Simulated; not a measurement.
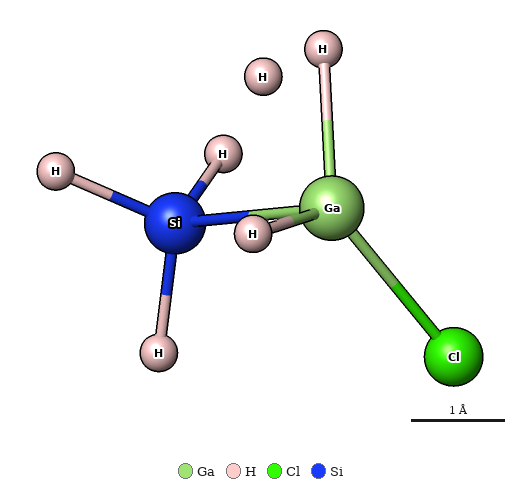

Fig. 1: The input geometry (ball-and-stick view, seen at a tilt). Sticks mark near contacts. Bond lengths as drawn: Cl–Ga 2.24 Å, Ga–H 1.57 to 1.92 Å, Ga–Si 2.63 Å and H–Si 1.46 Å.

**GaSiH6Cl: geometry relaxation**

The run: geometry relaxation of GaSiH6Cl. Method and program: RKS PBE0-D4/def2-SVP.

The input holds or restrains some coordinates. It belongs to a series of runs on one base structure; here: pulled along the bonds that form and break, towards end A.

What the program printed:
```
The last accepted step is kept in [file] (removed where the run ends without a failure and the disk answers)
Engine: dft, x86_64-unknown-linux-gnu
Functional definition: PBE0
  parameter a = 0.25
  parameter kappa = 0.804
  parameter beta = 0.06672455060314922
  exchange = (1 - a)*pbe_x(kappa = kappa, mu = beta*pi^2/3) + a*exact_x
  correlation = pbe_c(beta = beta)
1009 factors; integrals over basis functions are off by at most 3.7e-4 eV
mean field evaluation 1: about -72844.5431 eV, gradient 2.5e1 eV
mean field evaluation 2: about -72843.4343 eV, gradient 3.5e1 eV
mean field evaluation 4: about -72846.0881 eV, gradient 1.1e0 eV
mean field evaluation 8: about -72846.0908 eV, gradient 1.9e-2 eV
mean field -72846.09080216 eV, -2677.0444601257 hartree, gradient 3.3e-5 eV, S^2 0.000000; 0 other end points of the search recorded, 0 dependent functions left out
the calculation of the forces begins
reference -72846.09083198 eV, -2677.0444612214 hartree; 34, 34 occupied and 64, 64 virtual orbitals, 1009 factors
relax step   1: F+E_penalty+E_count = -72846.28735040 eV  Δ(F+E_penalty+E_count) = +0.000e0 eV  max|allowed force component| = 2.816e0 eV/Å  E_restraint = 28.69339971 eV  max|allowed force component, restraints' pulls added| = 3.441e1 eV/Å  Δτ_max = 0.0000 Å  (25 SCF iters, accepted)
  distance Ga 0 - Si 4 = 2.6300 Å
  distance H 8 - H 1 = 0.9776 Å
  distance Ga 0 - H 1 = 1.9200 Å
  distance H 8 - Si 4 = 1.9093 Å
these checks for a lower state are left out or cut short: starts, cluster_reference, orbital_swaps, neighbouring_geometries, increment
1009 factors; integrals over basis functions are off by at most 9.0e-4 eV
mean field evaluation 16: about -72844.4618 eV, gradient 1.1e1 eV
mean field -72845.79354767 eV, -2677.0335362247 hartree, gradient 6.1e-5 eV, S^2 0.000000; 0 other end points of the search recorded, 0 dependent functions left out
[... from here on the field's lines of each further geometry are left out, up to the last ...]
relax step   2: F+E_penalty+E_count = -72845.97438582 eV  Δ(F+E_penalty+E_count) = +3.130e-1 eV  max|allowed force component| = 2.713e0 eV/Å  E_restraint = 12.82636310 eV  max|allowed force component, restraints' pulls added| = 2.290e1 eV/Å  Δτ_max = 0.1997 Å  (28 SCF iters, accepted)
relax step   3: F+E_penalty+E_count = -72846.54576182 eV  Δ(F+E_penalty+E_count) = -5.714e-1 eV  max|allowed force component| = 2.339e0 eV/Å  E_restraint = 3.17220629 eV  max|allowed force component, restraints' pulls added| = 9.421e0 eV/Å  Δτ_max = 0.1949 Å  (27 SCF iters, accepted)
relax step   4: F+E_penalty+E_count = -72847.51624964 eV  Δ(F+E_penalty+E_count) = -9.705e-1 eV  max|allowed force component| = 1.547e0 eV/Å  E_restraint = 0.18317272 eV  max|allowed force component, restraints' pulls added| = 2.120e0 eV/Å  Δτ_max = 0.1927 Å  (26 SCF iters, accepted)
relax step   5: F+E_penalty+E_count = -72848.38165468 eV  Δ(F+E_penalty+E_count) = -8.654e-1 eV  max|allowed force component| = 1.163e0 eV/Å  E_restraint = 0.07762633 eV  max|allowed force component, restraints' pulls added| = 1.316e0 eV/Å  Δτ_max = 0.1980 Å  (26 SCF iters, accepted)
relax step   6: F+E_penalty+E_count = -72848.82529846 eV  Δ(F+E_penalty+E_count) = -4.436e-1 eV  max|allowed force component| = 7.644e-1 eV/Å  E_restraint = 0.06574067 eV  max|allowed force component, restraints' pulls added| = 1.022e0 eV/Å  Δτ_max = 0.1973 Å  (23 SCF iters, accepted)
relax step   7: F+E_penalty+E_count = -72848.89428019 eV  Δ(F+E_penalty+E_count) = -6.898e-2 eV  max|allowed force component| = 6.884e-1 eV/Å  E_restraint = 0.03635685 eV  max|allowed force component, restraints' pulls added| = 4.310e-1 eV/Å  Δτ_max = 0.1996 Å  (27 SCF iters, accepted)
relax step   8: F+E_penalty+E_count = -72848.90187839 eV  Δ(F+E_penalty+E_count) = -7.598e-3 eV  max|allowed force component| = 6.107e-1 eV/Å  E_restraint = 0.01715457 eV  max|allowed force component, restraints' pulls added| = 1.581e-1 eV/Å  Δτ_max = 0.1792 Å  (24 SCF iters, accepted)
the calculation of the forces begins
reference -72848.74573388 eV, -2677.1420270668 hartree; 34, 34 occupied and 64, 64 virtual orbitals, 1009 factors
relax step   9: F+E_penalty+E_count = -72848.90305524 eV  Δ(F+E_penalty+E_count) = -1.177e-3 eV  max|allowed force component| = 6.369e-1 eV/Å  E_restraint = 0.01534692 eV  max|allowed force component, restraints' pulls added| = 5.283e-2 eV/Å  Δτ_max = 0.0489 Å  (22 SCF iters, accepted)
```

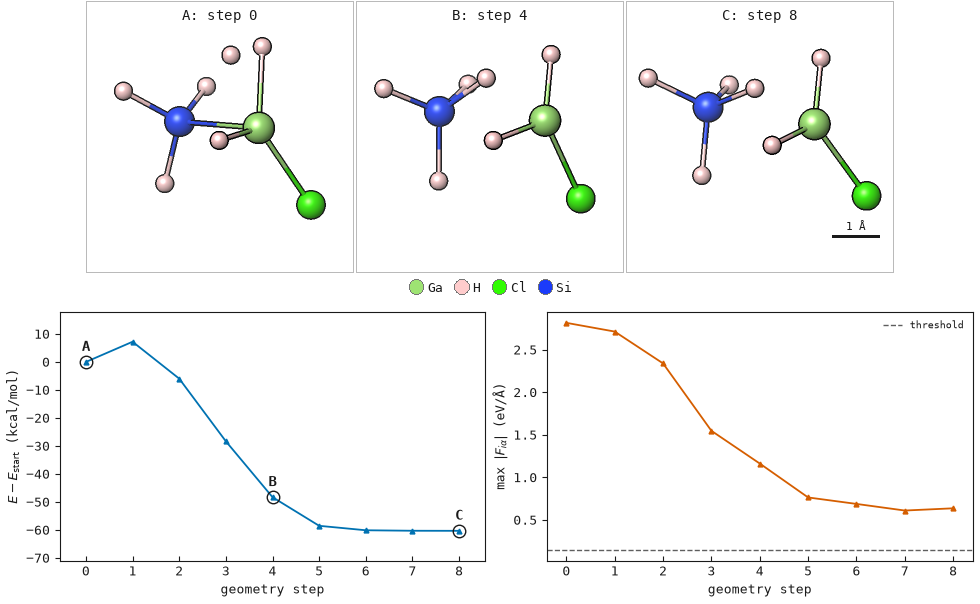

Fig. 2: Frames of the restrained relaxation (ball-and-stick view, seen at a tilt) above the curves, on which the letters mark them (the first geometry is step 0 here and step 1 in the log).

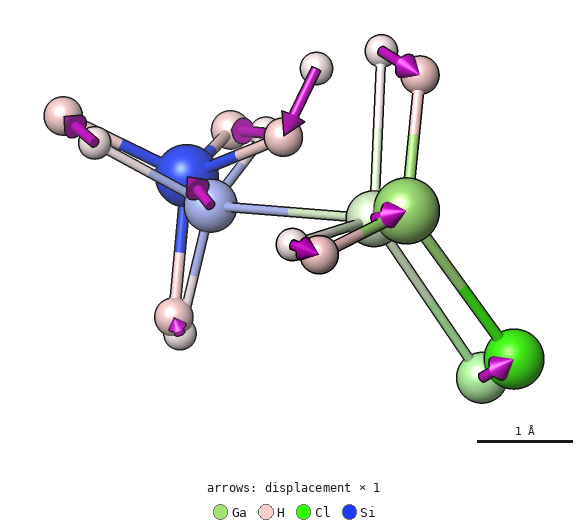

Fig. 3: Start (faint) and end (solid) with the displacements as pink arrows, at true length (ball-and-stick view, seen at a tilt). The two geometries are laid on each other by the best rigid fit. The largest move after the best rigid fit is that of H9, 0.81 Å. By element the largest moves are H 0.81 Å, Si 0.53 Å, Cl 0.48 Å, Ga 0.46 Å. Among the contacts that change: Ga1–Si5 2.630 → 3.528 Å, Si5–H9 1.909 → 1.482 Å, Ga1–H2 1.920 → 1.563 Å, Ga1–Cl4 2.240 → 2.160 Å. New bonds form: Si5–H9 (1.91 → 1.48 Å). Bonds break: Ga1–Si5 (2.63 → 3.53 Å). Among the angles that change: H2–Ga1–H3 120.0° → 128.3°, H2–Ga1–Cl4 120.0° → 115.8°. After 8 geometry steps the energy has fallen by 60.3 kcal/mol. The largest force component goes from 2.8 to 0.64 eV/Å. (Atoms are counted from 1 in the order of the input.)

```
  distance Ga 0 - Si 4 = 3.5278 Å
  distance H 8 - H 1 = 1.8817 Å
  distance Ga 0 - H 1 = 1.5629 Å
  distance H 8 - Si 4 = 1.4823 Å
1009 factors; integrals over basis functions are off by at most 8.0e-4 eV
mean field -72848.74570240 eV, -2677.1420259098 hartree, gradient 5.8e-5 eV, S^2 0.000000; 1 other end points of the search recorded, 0 dependent functions left out
the calculation of the forces begins
reference -72848.74573388 eV, -2677.1420270668 hartree; 34, 34 occupied and 64, 64 virtual orbitals, 1009 factors
Total energy: -72848.90308673 eV, -2677.1478096772 hartree
Atom 0 at     0.042667     0.457976    -0.031018 Å, force     0.029333    -0.105299     0.229198 eV/Å
Atom 1 at    -0.010449     0.516440     1.529925 Å, force     0.014833     0.636898    -0.107240 eV/Å
Atom 2 at     1.291785     0.299739    -0.951179 Å, force    -0.018342     0.006644    -0.004495 eV/Å
Atom 3 at    -1.869306     0.476781    -1.036817 Å, force    -0.008096     0.005597     0.008299 eV/Å
Atom 4 at    -0.342061    -2.807450     1.247470 Å, force    -0.084541    -0.578648    -0.041681 eV/Å
Atom 5 at    -0.760282    -3.228929    -0.120061 Å, force     0.002153     0.004085    -0.001957 eV/Å
Atom 6 at     0.920533    -3.502852     1.632690 Å, force    -0.005591     0.000422     0.001862 eV/Å
Atom 7 at    -1.421266    -3.099636     2.233390 Å, force    -0.004802     0.002727    -0.001758 eV/Å
Atom 8 at    -0.098020    -1.345569     1.273099 Å, force     0.075053     0.027573    -0.082229 eV/Å
Dipole moment:     0.318228    -0.135950     0.242411 e Å
```

Trajectory as extended XYZ (Å, eV, eV/Å), 9 frames, from step=1 to step=9:
```
9
Properties=species:S:1:pos:R:3:forces:R:3 step=1 energy=-72846.28735
Ga    0.0000    0.0000    0.0000   -0.8478  -2.8160  -0.2207
H     0.0000    0.0000    1.9200   -0.0134  -0.0334   0.7508
H     1.3596    0.0000   -0.7850   -0.0638   0.5975   0.6210
Cl   -1.9398    0.0000   -1.1200    0.6116   0.6224   0.7868
Si   -0.3368   -2.4730    0.8293    0.5695   0.4841  -1.5123
H    -0.9200   -3.2720   -0.2446   -0.3847  -0.4892  -0.3942
H     0.9538   -3.0393    1.2105    0.5726  -0.5503   0.4046
H    -1.2315   -2.4826    1.9830   -0.5077  -0.2084   0.8317
H    -0.1317   -0.9666    1.9843    0.0637   2.3934  -1.2678
9
Properties=species:S:1:pos:R:3:forces:R:3 step=2 energy=-72845.97439
Ga    0.0138    0.1520    0.0147   -0.6400  -0.5947   1.6609
H     0.0194    0.1435    1.8388   -0.0836   1.1674  -1.3373
H     1.3601    0.0081   -0.7788   -0.1933  -0.0741   0.2495
Cl   -1.9320    0.0087   -1.1108    0.8940   0.1430   0.8284
Si   -0.3468   -2.5749    0.9115    0.6146   0.6783  -0.2382
H    -0.9235   -3.2780   -0.2460   -0.2510   0.3108  -0.4114
H     0.9676   -3.0505    1.2191    0.9581  -0.9678   0.4468
H    -1.2447   -2.4871    2.0037   -1.3231  -1.0994   1.5149
H    -0.1602   -1.1553    1.9253    0.0243   0.4364  -2.7135
9
Properties=species:S:1:pos:R:3:forces:R:3 step=3 energy=-72846.54576
Ga    0.0288    0.3261    0.0571   -0.4205  -0.8902   0.9046
H     0.0326    0.2879    1.7384   -0.1778   1.2542  -1.3444
H     1.3523   -0.0019   -0.7782   -0.4472   0.1808   0.1591
Cl   -1.9138    0.0045   -1.0972    1.0857   0.2860   0.8226
Si   -0.3534   -2.6720    1.0011    0.2893   0.7236  -0.6508
H    -0.9245   -3.2618   -0.2506    0.0365   0.7644  -0.0631
H     0.9850   -3.0688    1.2261    1.3048  -1.2240   0.4912
H    -1.2719   -2.5142    2.0320   -1.9855  -1.6055   2.0201
H    -0.1817   -1.3333    1.8488    0.3147   0.5108  -2.3394
9
Properties=species:S:1:pos:R:3:forces:R:3 step=4 energy=-72847.51625
Ga    0.0505    0.4692    0.0604   -0.4215  -1.4940  -0.2049
H     0.0173    0.4352    1.6352   -0.1683   1.0160  -0.2577
H     1.3267    0.0205   -0.7863   -0.3063   0.4401   0.0911
Cl   -1.8617    0.0279   -1.0637    0.8772   0.4672   0.6221
Si   -0.3674   -2.7745    1.1037    0.0114   0.8458  -0.8839
H    -0.9133   -3.1973   -0.2479    0.1999   0.5874   0.4185
H     1.0154   -3.1464    1.2555    0.7429  -1.1602   0.4368
H    -1.3598   -2.6636    2.1160   -1.2328  -1.5473   1.2996
H    -0.1541   -1.4043    1.7046    0.2975   0.8451  -1.5217
9
Properties=species:S:1:pos:R:3:forces:R:3 step=5 energy=-72848.38166
Ga    0.0577    0.4825    0.0367   -0.2993  -1.1629   0.2427
H    -0.0043    0.5284    1.6095   -0.0946   0.8984  -0.2663
H     1.3213    0.0739   -0.7966   -0.0212   0.3241  -0.0628
Cl   -1.8248    0.0725   -1.0352    0.3750   0.3481   0.2646
Si   -0.3699   -2.7895    1.1562   -0.0536   0.9885  -0.4975
H    -0.9005   -3.1520   -0.2126    0.1453   0.3002   0.3879
H     1.0100   -3.2646    1.3067    0.1983  -0.7764   0.3552
H    -1.4043   -2.8429    2.1871   -0.3327  -1.0115   0.5252
H    -0.1316   -1.3417    1.5258    0.0828   0.0915  -0.9491
9
Properties=species:S:1:pos:R:3:forces:R:3 step=6 energy=-72848.82530
Ga    0.0669    0.4812    0.0081   -0.0115  -0.6928   0.3573
H    -0.0347    0.5810    1.5706   -0.0084   0.7644  -0.1955
H     1.3466    0.1863   -0.8387   -0.0190   0.2066  -0.0369
Cl   -1.8065    0.1514   -1.0299   -0.0013   0.1847  -0.0118
Si   -0.3677   -2.7812    1.2068   -0.0558   0.2864  -0.1478
H    -0.8928   -3.1164   -0.1571    0.0517   0.0816   0.1781
H     0.9768   -3.4088    1.3882   -0.1928  -0.1979   0.1895
H    -1.4066   -3.0282    2.2550    0.1961  -0.3197  -0.0267
H    -0.1283   -1.2988    1.3745    0.0410  -0.3133  -0.3061
9
Properties=species:S:1:pos:R:3:forces:R:3 step=7 energy=-72848.89428
Ga    0.0741    0.4600   -0.0032   -0.5046  -0.3246   0.0812
H    -0.0743    0.5523    1.5463    0.0553   0.6884  -0.0816
H     1.3249    0.2402   -0.8892    0.1442   0.0638  -0.0544
Cl   -1.8219    0.3407   -1.0915    0.2938   0.0808   0.1812
Si   -0.3515   -2.7966    1.2406   -0.0837  -0.1493  -0.0996
H    -0.8619   -3.1381   -0.1163   -0.0143  -0.0144  -0.0058
H     0.9567   -3.4697    1.4734   -0.0332  -0.0971   0.0942
H    -1.3750   -3.0982    2.2822    0.0672  -0.1242   0.0100
H    -0.1174   -1.3240    1.3351    0.0753  -0.1233  -0.1251
9
Properties=species:S:1:pos:R:3:forces:R:3 step=8 energy=-72848.90188
Ga    0.0579    0.4424   -0.0344   -0.1946   0.0038   0.2774
H    -0.0587    0.5165    1.5221    0.0963   0.6107  -0.1053
H     1.3075    0.2968   -0.9437    0.0618  -0.0338  -0.0353
Cl   -1.8537    0.5119   -1.0494    0.0479  -0.0226  -0.0096
Si   -0.3401   -2.8136    1.2536   -0.0865  -0.5241  -0.0453
H    -0.7829   -3.2284   -0.1060   -0.0136  -0.0379  -0.0300
H     0.9358   -3.4995    1.6095    0.0007   0.0107   0.0044
H    -1.3957   -3.1132    2.2625   -0.0032   0.0016  -0.0026
H    -0.1165   -1.3465    1.2633    0.0913  -0.0085  -0.0535
9
Properties=species:S:1:pos:R:3:forces:R:3 step=9 energy=-72848.90306
Ga    0.0427    0.4580   -0.0310    0.0293  -0.1053   0.2292
H    -0.0104    0.5164    1.5299    0.0148   0.6369  -0.1072
H     1.2918    0.2997   -0.9512   -0.0183   0.0066  -0.0045
Cl   -1.8693    0.4768   -1.0368   -0.0081   0.0056   0.0083
Si   -0.3421   -2.8074    1.2475   -0.0845  -0.5786  -0.0417
H    -0.7603   -3.2289   -0.1201    0.0022   0.0041  -0.0020
H     0.9205   -3.5029    1.6327   -0.0056   0.0004   0.0019
H    -1.4213   -3.0996    2.2334   -0.0048   0.0027  -0.0018
H    -0.0980   -1.3456    1.2731    0.0751   0.0276  -0.0822
```

The run was set up as follows.

Input:
```yaml
crystal:
  periodic: [false, false, false]
  atoms:
    - { symbol: Ga, position_ang: [0.0, 0.0, 0.0] }
    - { symbol: H, position_ang: [0.0, 0.0, 1.92] }
    - { symbol: H, position_ang: [1.3596, 0.0, -0.785] }
    - { symbol: Cl, position_ang: [-1.9398, 0.0, -1.12] }
    - { symbol: Si, position_ang: [-0.3368, -2.473, 0.8293] }
    - { symbol: H, position_ang: [-0.92, -3.272, -0.2446] }
    - { symbol: H, position_ang: [0.9538, -3.0393, 1.2105] }
    - { symbol: H, position_ang: [-1.2315, -2.4826, 1.983] }
    - { symbol: H, position_ang: [-0.1317, -0.9666, 1.9843] }
basis:
  gaussian: { orbitals: def2-SVP }
hamiltonian:
  xc: pbe0
  dispersion: d4
relax:
  f_tol: 0.15
  max_steps: 25
  restrain:
    - { distance: [0, 4], at: 3.53, k: 30.0 }
    - { distance: [8, 1], at: 1.86, k: 30.0 }
    - { distance: [0, 1], at: 1.57, k: 30.0 }
    - { distance: [8, 4], at: 1.46, k: 30.0 }
```

Run as:
```bash
dft run input.yaml --threads 2 --pin off --max-ram 3072MiB --backend cpu --events-out ev --progress --plain --runs-dir out
```

Summary:

```csv
quantity,value
outcome,converged under the restraints of the input
total energy,−72848.9031 eV
mean-field energy,−72848.7457 eV
"largest force (length of the vector) at the end, held atoms and coordinates included",0.646 eV/Å
hardware,"2 threads of Intel Xeon @ 2.90GHz (Ice Lake), 32 GiB of memory available, shared host"
wall time,21 s (CPU time 39 s)
peak memory,0.24 GiB
```
